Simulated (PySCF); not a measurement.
The calculation's input:

```
{"job": {"xc": "PBE0", "basis": "pcSseg-1", "kind": "nmr", "pop": true}, "charge": 0, "multiplicity": 1}
C      2.994933    -0.129486     0.311096
C      1.877546    -0.141678    -0.416351
C      0.488329    -0.009878     0.124895
C     -0.362327    -1.251404    -0.167955
C     -1.793923    -1.045949     0.301701
O     -2.374721     0.096055    -0.268842
C     -1.673592     1.268725     0.049199
C     -0.233400     1.220900    -0.436479
H      2.963460    -0.015962     1.400144
H      3.980911    -0.232155    -0.149912
H      1.950671    -0.257925    -1.506763
H      0.554445     0.105630     1.223283
H     -0.366830    -1.442303    -1.255365
H      0.073803    -2.139915     0.316558
H     -1.813726    -0.970241     1.410420
H     -2.428620    -1.899098     0.018797
H     -1.689324     1.436208     1.147838
H     -2.220056     2.101611    -0.418250
H     -0.229413     1.174658    -1.539429
H      0.296685     2.142882    -0.147620
```

Launched as:

```sh
OMP_NUM_THREADS=1 python ens_run.py task.json out
```

Geometry: PBE0-D3(BJ)/def2-SVP.

These are results of PySCF, PBE0/pcSseg-1, SCF density, gas phase, non-relativistic, not measurements.

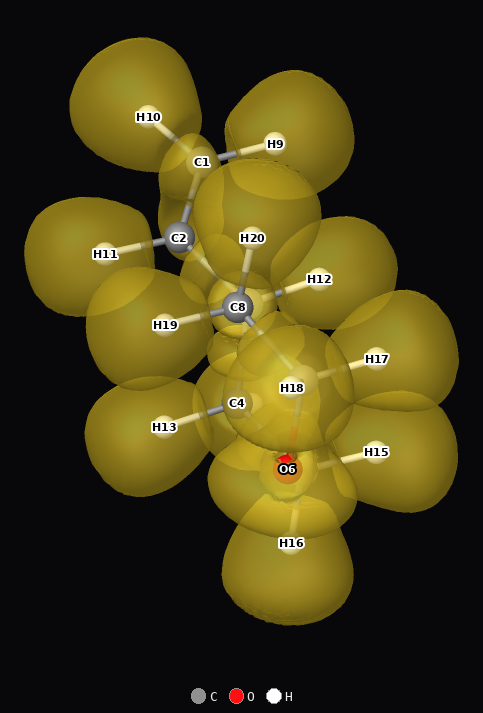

C7H12O (SMILES C=CC1CCOCC1). Isosurface of the electron localisation function at 0.75 (yellow), seen at an oblique angle. Only the valence region is drawn (cores and ρ < 0.01 e/Å³ removed).

Describe the localisation domains.

Answer. The surface consists of six regions between bonded C–C atoms (shared pairs), twelve regions around hydrogen nuclei and one region on O in which the atom's valence shell and bonds are merged.

Values along some short contacts:
C–C (1.33 Å): the ELF peaks at about 0.95 between the atoms: a multiple bond. C–O (1.40 Å): the ELF peaks at about 0.90 between the atoms (a shared but strongly polarised pair).

The PBE0/pcSseg-1 NMR shielding run behind this (20 atoms in its input) took 33 s on one thread of Arm Neoverse V2, with a peak memory of 1 GiB. The host was shared with other jobs.
